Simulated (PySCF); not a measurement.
## NMR shielding calculation of C4H5ClGeN2

The run: NMR shielding calculation of C4H5ClGeN2, SMILES Clc1nccn[c]1[GeH3]. Method and program: GIAO WP04/pcSseg-1 NMR shielding, non-relativistic, IEF-PCM benzene (PySCF 2.14.0).

The geometry comes from this level: GFN2-xTB. Figures and captions count atoms from 1; the log counts them from 0 in places.

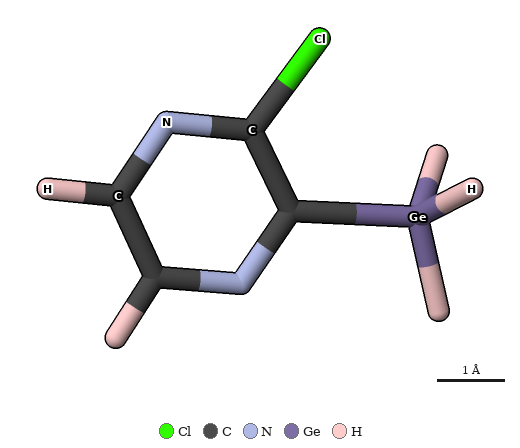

Fig. 1: The structure (stick view, seen at a tilt). Sticks mark near contacts. Bond lengths as drawn: C–C 1.39 Å, C–Cl 1.71 Å, C–Ge 1.95 Å, C–H 1.08 Å, C–N 1.31 to 1.33 Å and Ge–H 1.49 Å.

Input file
```
{"job": {"xc": "WP04", "basis": "pcSseg-1", "solvent": "benzene", "kind": "nmr", "pop": true}, "charge": 0, "multiplicity": 1}
Cl     1.028570     2.337257     0.598362
C     -0.129949     1.125426     0.275633
N     -1.407333     1.427061     0.326455
C     -2.255762     0.440191     0.065292
C     -1.804279    -0.833720    -0.243120
N     -0.508360    -1.117438    -0.288920
C      0.352186    -0.147036    -0.031307
Ge     2.265981    -0.501155    -0.082560
H     -3.305364     0.693928     0.108773
H     -2.480957    -1.648617    -0.458695
H      2.914625     0.370671    -1.100957
H      2.869820    -0.213209     1.248037
H      2.456434    -1.932872    -0.434721
```

The first line tells a small driver script what to run in PySCF; the rest is the geometry in Å.

Machine: 1 CPU thread, shared host.

Run as:
```bash
OMP_NUM_THREADS=1 python <driver script> task.json out
```

The program's output
```
coarse grid: 57056 points
cycle   1  E = -2823.2589318398  dE =  6.903e-01  |g| = 6.617e-01  |ddm| = 3.775e+00
cycle   2  E = -2823.1721154182  dE =  8.682e-02  |g| = 8.843e-01  |ddm| = 1.338e+00
cycle   3  E = -2823.3201792726  dE = -1.481e-01  |g| = 2.230e-01  |ddm| = 8.877e-01
cycle   4  E = -2823.3305638217  dE = -1.038e-02  |g| = 7.534e-02  |ddm| = 2.398e-01
cycle   5  E = -2823.3316770582  dE = -1.113e-03  |g| = 3.115e-02  |ddm| = 8.402e-02
cycle   6  E = -2823.3318950772  dE = -2.180e-04  |g| = 6.646e-03  |ddm| = 2.797e-02
cycle   7  E = -2823.3319022388  dE = -7.162e-06  |g| = 1.962e-03  |ddm| = 5.717e-03
final grid: 118464 points
cycle   8  E = -2823.3319152581  dE =  1.212e-06  |g| = 3.078e-03  |ddm| = 4.453e-03
cycle   9  E = -2823.3319094861  dE =  5.772e-06  |g| = 5.821e-03  |ddm| = 7.001e-03
cycle  10  E = -2823.3319171136  dE = -7.627e-06  |g| = 7.797e-04  |ddm| = 4.979e-03
cycle  11  E = -2823.3319172321  dE = -1.185e-07  |g| = 1.446e-04  |ddm| = 6.568e-04
cycle  12  E = -2823.3319172366  dE = -4.540e-09  |g| = 1.584e-05  |ddm| = 1.167e-04
cycle  13  E = -2823.3319172367  dE = -4.775e-11  |g| = 3.325e-06  |ddm| = 1.497e-05
```

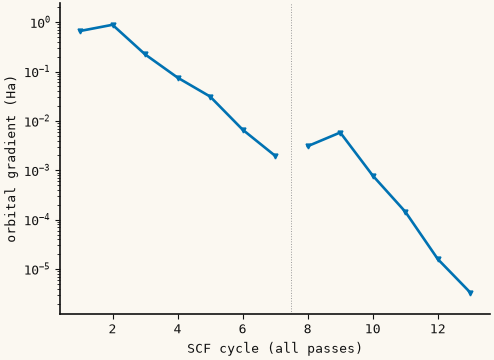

Fig. 2: Convergence of the self-consistent field: orbital gradient against the SCF cycle. The dotted line marks the change from a coarse to the final integration grid. The first 7 cycles use a coarse grid, the final grid takes over at cycle 8, and the field converges after 13 cycles in all.

```
converged SCF energy = -2823.3319172367

GIAO shielding tensors (ppm)
atom      isotropic    diamagn.    paramagn.     s11        s22        s33       span
  0 Cl     623.580    1151.770    -528.190    444.392    495.815    930.533    486.141
  1 C        6.025     256.453    -250.428    -97.189     41.731     73.532    170.721
  2 N      -98.900     329.061    -427.961   -371.159   -177.443    251.903    623.062
  3 C       25.001     253.922    -228.922    -75.964     19.088    131.878    207.842
  4 C       25.398     253.990    -228.592    -86.215     22.189    140.220    226.436
  5 N     -145.705     331.136    -476.842   -480.325   -223.614    266.823    747.148
  6 C        5.249     259.768    -254.519    -69.797    -30.653    116.197    185.994
  7 Ge    1502.367    2758.963   -1256.597   1421.073   1508.607   1577.420    156.347
  8 H       23.601      29.131      -5.530     19.958     24.027     26.818      6.860
  9 H       23.386      30.288      -6.902     20.406     22.911     26.841      6.435
 10 H       28.112      29.095      -0.983     21.220     24.746     38.370     17.150
 11 H       28.112      29.095      -0.983     21.221     24.744     38.372     17.151
 12 H       28.415      29.007      -0.592     21.364     23.593     40.288     18.924
```

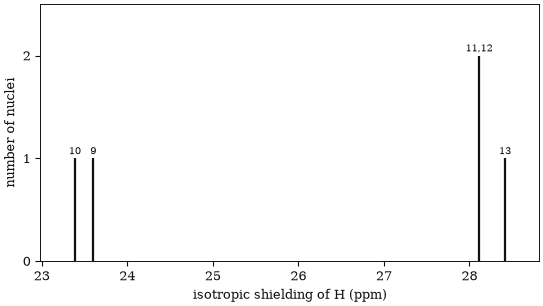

Fig. 3: Isotropic shieldings of the hydrogen nuclei in this fixed geometry, labelled by atom number; shielding grows to the right, so chemical shift grows to the left. The least shielded is H10 (23.4 ppm), the most shielded H13 (28.4 ppm).

Key numbers

| quantity | value |
| --- | --- |
| outcome | converged |
| total energy | −2823.331917 hartree |
| HOMO | −8.67 eV |
| LUMO | −3.97 eV |
| dipole moment | 1.58 D |
| isotropic shielding, Cl | 623.6 ppm |
| isotropic shielding, C | 5.2 to 25.4 ppm |
| isotropic shielding, N | −145.7 to −98.9 ppm |
| isotropic shielding, Ge | 1502.4 ppm |
| isotropic shielding, H | 23.4 to 28.4 ppm |
| wall time | 46 s |
| peak memory | 0.96 GiB |

Remarks

Spin–orbit coupling is left out, which matters for the heavy atoms.

Hardware: one thread of Intel Xeon Platinum 8259CL. The machine was shared with other jobs.
